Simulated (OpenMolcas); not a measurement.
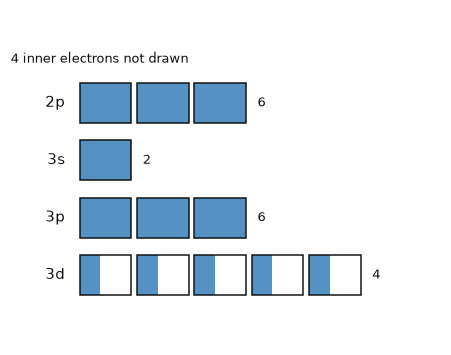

The outer shells of the leading configuration of the lowest level: a box for each of the 2l + 1 orbitals, shaded by the share of the shell that is filled, with the electron count at the right.

# Run report: Mn³⁺ complex, multiconfigurational calculation (part 1 of 2)

- system: Mn³⁺ with 6 ligands (F; octahedron, 1.89 Å), neutralised by 6 outer point charges of +0.5 e, whose field is part of the energies.
- method: state-averaged CASSCF, active space 4 electrons in the shell 3d, basis ANO-RCC-VDZP on the metal and ANO-RCC-VDZP on the ligands, DKH2 scalar Hamiltonian, spin-orbit coupling by RASSI with atomic mean-field integrals (OpenMolcas)

**Input**
```
&GATEWAY
Coord
7

Mn 0.0 0.0 0.0
F 1.890000 0.000000 0.000000
F 0.000000 1.890000 0.000000
F -1.890000 0.000000 0.000000
F 0.000000 -1.890000 0.000000
F 0.000000 0.000000 1.890000
F 0.000000 0.000000 -1.890000
Basis=Mn.ANO-RCC-VDZP,F.ANO-RCC-VDZP
Group=XYZ
NoMove
AngMom=0.0 0.0 0.0
AMFI
RICD
XField
3 Angstrom 0
5.090000 0.000000 0.000000 0.500000
0.000000 5.090000 0.000000 0.500000
0.000000 0.000000 5.090000 0.500000
&SEWARD
&RASSCF
FileOrb=start.orb
Symmetry=1
Spin=5
nActEl=4 0 0
Inactive=18 21
Ras2=5 0
CIRoot=5 5 1
SDav=5
CIMx=300
Iter=150 100
PrWF=0.3
OrbListing=Nothing
MaxOrb=0
LevShft=1.0
>>> COPY $Project.JobIph JOB001
&RASSCF
FileOrb=start.orb
Symmetry=1
Spin=3
nActEl=4 0 0
Inactive=18 21
Ras2=5 0
CIRoot=45 45 1
SDav=45
CIMx=300
Iter=150 100
PrWF=0.3
OrbListing=Nothing
MaxOrb=0
LevShft=1.0
>>> COPY $Project.JobIph JOB002
&RASSCF
FileOrb=start.orb
Symmetry=1
Spin=1
nActEl=4 0 0
Inactive=18 21
Ras2=5 0
CIRoot=50 50 1
SDav=50
CIMx=300
Iter=150 100
PrWF=0.3
OrbListing=Nothing
MaxOrb=0
LevShft=1.0
>>> COPY $Project.JobIph JOB003
&RASSI
NrOfJobIphs=3 5 45 50
1 2 3 4 5
1 2 3 4 5 6 7 8 9 10 11 12 13 14 15 16 17 18 19 20 21 22 23 24 25 26 27
28 29 30 31 32 33 34 35 36 37 38 39 40 41 42 43 44 45
1 2 3 4 5 6 7 8 9 10 11 12 13 14 15 16 17 18 19 20 21 22 23 24 25 26 27
28 29 30 31 32 33 34 35 36 37 38 39 40 41 42 43 44 45 46 47 48 49 50
IphNames
JOB001
JOB002
JOB003
EJob
SpinOrbit
DIPRint=1.0
SOCoupling=1000.0
Subsets=2
Property=9
'ANGMOM' 1 'ANGMOM' 2 'ANGMOM' 3 'MLTPL  1' 1 'MLTPL  1' 2 'MLTPL  1' 3
'AMFI' 1 'AMFI' 2 'AMFI' 3
SOProperty=3
'ANGMOM' 1 'ANGMOM' 2 'ANGMOM' 3
```

The file start.orb holds starting orbitals from an earlier step. A driver script formed the levels outside the program, from RASSI's spin-orbit matrix and the active-space energies, averaged over the components of each term or state.

Hardware: 1 thread of Arm Neoverse V1, 24 GiB of memory available, shared host.

Launched with:
```bash
OMP_NUM_THREADS=1 MOLCAS_MEM=2457 MOLCAS_PROJECT=a pymolcas a.inp > a.log  # once for each step of the input, in one work folder
```

**Log (extracts)**
```
--- SEWARD ---
Basis set label: MN.ANO-RCC...5S4P2D1F.

      Electronic valence basis set:
      ------------------
      Associated Effective Charge  25.000000 au
      Associated Actual Charge     25.000000 au
      Nuclear Model: Point charge

      Shell  nPrim  nBasis  Cartesian Spherical Contaminant
         s      21       5        X
         p      15       4        X
         d      10       2                 X
         f       6       1                 X
                  Relativistic Douglas-Kroll-Hess integrals:
                    - DKH order of Hamiltonian: 2
                    - DKH order of Properties : 0
                  Atomic mean-field integrals
--- RASSCF ---
Wave function specifications:
      -----------------------------

      Number of closed shell electrons          78
      Number of electrons in active shells       4
      Max number of holes in RAS1 space          0
      Max nr of electrons in RAS3 space          0
      Number of inactive orbitals               39
      Number of active orbitals                  5
      Number of secondary orbitals              74
      Spin quantum number                      2.0
      State symmetry                             1
Orbital specifications:
      -----------------------

      Symmetry species                           1   2
                                                ag  au
      Frozen orbitals                            0   0
      Inactive orbitals                         18  21
      Active orbitals                            5   0
      RAS1 orbitals                              0   0
      RAS2 orbitals                              5   0
      RAS3 orbitals                              0   0
      Secondary orbitals                        34  40
      Deleted orbitals                           0   0
      Number of basis functions                 57  61
      Number of CSFs                             5
      Number of root(s) required                 5
      Iter CI   SX   CI       RASSCF       Energy    max ROT     max BLB   max BLB  Level Ln srch  Step   QN
          iter iter root      energy       change     param      element    value   shift minimum  type update
 Nr of preliminary CI iterations:   1
      Total energies have been shifted. Add                -1000.00 au
        1   1   10    0  -754.56089029    0.00E+00  -8.47E-02   10  37 2 -3.20E-01*  1.08   0.00    SX    NO
        2   1   11    0  -755.40821265   -8.47E-01* -6.60E-02   18  21 1  9.21E-02*  0.70   0.00    SX    NO
        3   1   10    0  -755.49605712   -8.78E-02*  2.37E-02   15  49 1  4.60E-02*  0.59   0.00    SX    NO
        4   1   10    0  -755.50569635   -9.64E-03* -1.15E-02   18  21 1  1.54E-02*  0.59   0.00    SX    NO
        5   1    9    0  -755.50718586   -1.49E-03* -7.18E-03   18  21 1  5.90E-03*  0.60   1.64    LS   YES
        6   1    9    0  -755.50745750   -2.72E-04* -2.29E-03   21  27 1 -3.46E-03*  0.60   1.03    QN   YES
        7   1    8    0  -755.50755878   -1.01E-04* -3.81E-04    6  34 2 -3.02E-03*  0.60   0.98    QN   YES
        8   1    8    0  -755.50757369   -1.49E-05* -2.20E-04   15  46 2 -6.23E-04*  0.60   1.58    LS   YES
        9   1    8    0  -755.50757600   -2.31E-06* -1.43E-04    5  33 2  1.13E-03*  0.60   1.00    QN   YES
       10   1    7    0  -755.50757743   -1.43E-06* -7.85E-05    4  32 2  2.40E-04*  0.60   1.30    QN   YES
       11   1    6    0  -755.50757771   -2.72E-07* -1.65E-05    6  30 1 -3.89E-05   0.60   1.12    QN   YES
       12   1    5    0  -755.50757772   -1.04E-08*  6.02E-06    6  34 2 -1.40E-05   0.60   1.21    QN   YES
       13   1    4    0  -755.50757772   -9.41E-10  -2.01E-06    6  24 1  3.50E-06   0.60   1.20    QN   YES
      Convergence after 13 iterations
       14   1    4    0  -755.50757772   -7.96E-11  -2.01E-06    6  24 1  9.00E-07   0.60   1.20    QN   YES
      Natural orbitals and occupation numbers for root  1
      sym 1:  -0.000000   1.000000   1.000000   1.000000   1.000000
      Natural orbitals and occupation numbers for root  2
      sym 1:   1.000000   1.000000  -0.000000   1.000000   1.000000
      Natural orbitals and occupation numbers for root  3
      sym 1:  -0.000000   1.000000   1.000000   1.000000   1.000000
::    RASSCF root number  1 Total energy:  -1755.54508769
::    RASSCF root number  2 Total energy:  -1755.54508769
::    RASSCF root number  3 Total energy:  -1755.48257107
::    RASSCF root number  4 Total energy:  -1755.48257107
::    RASSCF root number  5 Total energy:  -1755.48257107
--- RASSCF ---
Wave function specifications:
      -----------------------------

      Number of closed shell electrons          78
      Number of electrons in active shells       4
      Max number of holes in RAS1 space          0
      Max nr of electrons in RAS3 space          0
      Number of inactive orbitals               39
      Number of active orbitals                  5
      Number of secondary orbitals              74
      Spin quantum number                      1.0
      State symmetry                             1
Orbital specifications:
      -----------------------

      Symmetry species                           1   2
                                                ag  au
      Frozen orbitals                            0   0
      Inactive orbitals                         18  21
      Active orbitals                            5   0
      RAS1 orbitals                              0   0
      RAS2 orbitals                              5   0
      RAS3 orbitals                              0   0
      Secondary orbitals                        34  40
      Deleted orbitals                           0   0
      Number of basis functions                 57  61
      Number of CSFs                            45
      Number of root(s) required                45
      Iter CI   SX   CI       RASSCF       Energy    max ROT     max BLB   max BLB  Level Ln srch  Step   QN
          iter iter root      energy       change     param      element    value   shift minimum  type update
 Nr of preliminary CI iterations:   1
      Total energies have been shifted. Add                -1000.00 au
        1   1   10    0  -755.35485280    0.00E+00  -1.14E-02   20  26 1 -1.83E-02*  0.61   0.00    SX    NO
        2   1    9    0  -755.35662475   -1.77E-03* -5.41E-03    8  34 2 -1.06E-02*  0.60   0.00    SX    NO
        3   1    9    0  -755.35695685   -3.32E-04*  1.90E-03   20  26 1 -2.99E-03*  0.60   0.00    SX    NO
        4   1    8    0  -755.35702603   -6.92E-05* -1.26E-03   11  21 1  1.71E-03*  0.60   0.00    SX    NO
        5   1    8    0  -755.35704175   -1.57E-05* -8.99E-04   11  21 1  6.82E-04*  0.60   1.72    LS   YES
        6   1    8    0  -755.35704510   -3.35E-06*  3.94E-04    9  32 2  1.30E-03*  0.60   1.01    QN   YES
        7   1    7    0  -755.35704664   -1.54E-06* -8.75E-05    8  34 2 -1.97E-04*  0.60   0.84    QN   YES
        8   1    6    0  -755.35704676   -1.22E-07*  3.00E-05   10  24 1 -6.06E-05   0.60   1.27    QN   YES
        9   1    6    0  -755.35704678   -2.06E-08* -1.71E-05   10  24 1 -2.38E-05   0.60   1.37    QN   YES
       10   1    5    0  -755.35704679   -3.61E-09   4.91E-06   10  30 1 -1.16E-05   0.60   1.17    QN   YES
      Convergence after 10 iterations
       11   1    5    0  -755.35704679   -2.68E-10   4.91E-06   10  30 1 -6.39E-06   0.60   1.17    QN   YES
      Natural orbitals and occupation numbers for root  1
      sym 1:   0.066769   1.000405   0.023361   0.999524   1.909941
      Natural orbitals and occupation numbers for root  2
      sym 1:   0.023361   1.000405   0.066769   1.909941   0.999524
      Natural orbitals and occupation numbers for root  3
      sym 1:   0.067127   1.909466   0.023409   0.999999   0.999999
::    RASSCF root number  1 Total energy:  -1755.49013988
::    RASSCF root number  2 Total energy:  -1755.49013988
::    RASSCF root number  3 Total energy:  -1755.49013988
::    RASSCF root number  4 Total energy:  -1755.44251948
::    RASSCF root number  5 Total energy:  -1755.44251948
::    RASSCF root number  6 Total energy:  -1755.43620664
::    RASSCF root number  7 Total energy:  -1755.43620664
::    RASSCF root number  8 Total energy:  -1755.43620664
::    RASSCF root number  9 Total energy:  -1755.43204838
::    RASSCF root number 10 Total energy:  -1755.43204838
::    RASSCF root number 11 Total energy:  -1755.43204838
::    RASSCF root number 12 Total energy:  -1755.42170071
::    RASSCF root number 13 Total energy:  -1755.42032579
::    RASSCF root number 14 Total energy:  -1755.40280752
::    RASSCF root number 15 Total energy:  -1755.40280752
::    RASSCF root number 16 Total energy:  -1755.38550049
::    RASSCF root number 17 Total energy:  -1755.38550049
::    RASSCF root number 18 Total energy:  -1755.38550049
::    RASSCF root number 19 Total energy:  -1755.37844547
::    RASSCF root number 20 Total energy:  -1755.37844547
::    RASSCF root number 21 Total energy:  -1755.37844547
::    RASSCF root number 22 Total energy:  -1755.37546438
::    RASSCF root number 23 Total energy:  -1755.37546438
::    RASSCF root number 24 Total energy:  -1755.37546438
::    RASSCF root number 25 Total energy:  -1755.34665682
::    RASSCF root number 26 Total energy:  -1755.34665682
::    RASSCF root number 27 Total energy:  -1755.34665682
::    RASSCF root number 28 Total energy:  -1755.34526644
::    RASSCF root number 29 Total energy:  -1755.34526644
::    RASSCF root number 30 Total energy:  -1755.34440495
--- RASSCF ---
Wave function specifications:
      -----------------------------

      Number of closed shell electrons          78
      Number of electrons in active shells       4
      Max number of holes in RAS1 space          0
      Max nr of electrons in RAS3 space          0
      Number of inactive orbitals               39
      Number of active orbitals                  5
      Number of secondary orbitals              74
      Spin quantum number                      0.0
      State symmetry                             1
Orbital specifications:
      -----------------------

      Symmetry species                           1   2
                                                ag  au
      Frozen orbitals                            0   0
      Inactive orbitals                         18  21
      Active orbitals                            5   0
      RAS1 orbitals                              0   0
      RAS2 orbitals                              5   0
      RAS3 orbitals                              0   0
      Secondary orbitals                        34  40
      Deleted orbitals                           0   0
      Number of basis functions                 57  61
      Number of CSFs                            50
      Number of root(s) required                50
      Iter CI   SX   CI       RASSCF       Energy    max ROT     max BLB   max BLB  Level Ln srch  Step   QN
          iter iter root      energy       change     param      element    value   shift minimum  type update
 Nr of preliminary CI iterations:   1
      Total energies have been shifted. Add                -1000.00 au
        1   1    9    0  -755.28290136    0.00E+00  -5.19E-03   22  28 1 -8.22E-03*  0.59   0.00    SX    NO
        2   1    9    0  -755.28336184   -4.60E-04*  3.06E-03    9  32 2 -5.03E-03*  0.59   0.00    SX    NO
        3   1    8    0  -755.28345250   -9.07E-05* -1.09E-03   12  21 1 -1.46E-03*  0.59   0.00    SX    NO
        4   1    8    0  -755.28347238   -1.99E-05*  7.28E-04   12  21 1 -9.81E-04*  0.59   0.00    SX    NO
        5   1    8    0  -755.28347707   -4.69E-06*  5.37E-04   12  21 1 -3.84E-04*  0.59   1.74    LS   YES
        6   1    7    0  -755.28347810   -1.04E-06*  2.06E-04    9  32 2  7.27E-04*  0.59   1.00    QN   YES
        7   1    7    0  -755.28347858   -4.80E-07*  4.76E-05    9  32 2 -1.23E-04*  0.59   0.83    QN   YES
        8   1    6    0  -755.28347862   -4.02E-08* -1.71E-05   10  24 1 -3.69E-05   0.59   1.21    QN   YES
        9   1    5    0  -755.28347863   -5.56E-09   1.13E-05   10  24 1 -1.60E-05   0.59   1.47    QN   YES
      Convergence after  9 iterations
       10   1    5    0  -755.28347863   -1.13E-09   1.13E-05   10  30 1 -6.01E-06   0.59   1.47    QN   YES
      Natural orbitals and occupation numbers for root  1
      sym 1:   0.052584   0.998372   0.104030   0.997103   1.847912
      Natural orbitals and occupation numbers for root  2
      sym 1:   0.052591   1.847897   0.998213   0.104037   0.997261
      Natural orbitals and occupation numbers for root  3
      sym 1:   0.104069   1.847831   0.052627   0.997996   0.997477
::    RASSCF root number  1 Total energy:  -1755.43684946
::    RASSCF root number  2 Total energy:  -1755.43684946
::    RASSCF root number  3 Total energy:  -1755.43684946
::    RASSCF root number  4 Total energy:  -1755.43096153
::    RASSCF root number  5 Total energy:  -1755.43096153
::    RASSCF root number  6 Total energy:  -1755.40302929
::    RASSCF root number  7 Total energy:  -1755.39012602
::    RASSCF root number  8 Total energy:  -1755.38943179
::    RASSCF root number  9 Total energy:  -1755.38943179
::    RASSCF root number 10 Total energy:  -1755.38943179
::    RASSCF root number 11 Total energy:  -1755.37969039
::    RASSCF root number 12 Total energy:  -1755.37969039
::    RASSCF root number 13 Total energy:  -1755.37969039
::    RASSCF root number 14 Total energy:  -1755.36061686
::    RASSCF root number 15 Total energy:  -1755.36061686
::    RASSCF root number 16 Total energy:  -1755.33328166
::    RASSCF root number 17 Total energy:  -1755.33328166
::    RASSCF root number 18 Total energy:  -1755.33328166
::    RASSCF root number 19 Total energy:  -1755.32514706
::    RASSCF root number 20 Total energy:  -1755.32514706
::    RASSCF root number 21 Total energy:  -1755.32121918
::    RASSCF root number 22 Total energy:  -1755.30291768
::    RASSCF root number 23 Total energy:  -1755.30291768
::    RASSCF root number 24 Total energy:  -1755.30291768
::    RASSCF root number 25 Total energy:  -1755.30006314
::    RASSCF root number 26 Total energy:  -1755.30006314
::    RASSCF root number 27 Total energy:  -1755.30006314
::    RASSCF root number 28 Total energy:  -1755.28239462
::    RASSCF root number 29 Total energy:  -1755.27502312
::    RASSCF root number 30 Total energy:  -1755.27502312
```

(Continued in part 2.) Outcome of the run: converged.

Run time: the OpenMolcas run behind this (7 atoms in its input) took 37 s (wall time) on one thread of Arm Neoverse V1. The machine was shared with other jobs, which can slow a run.
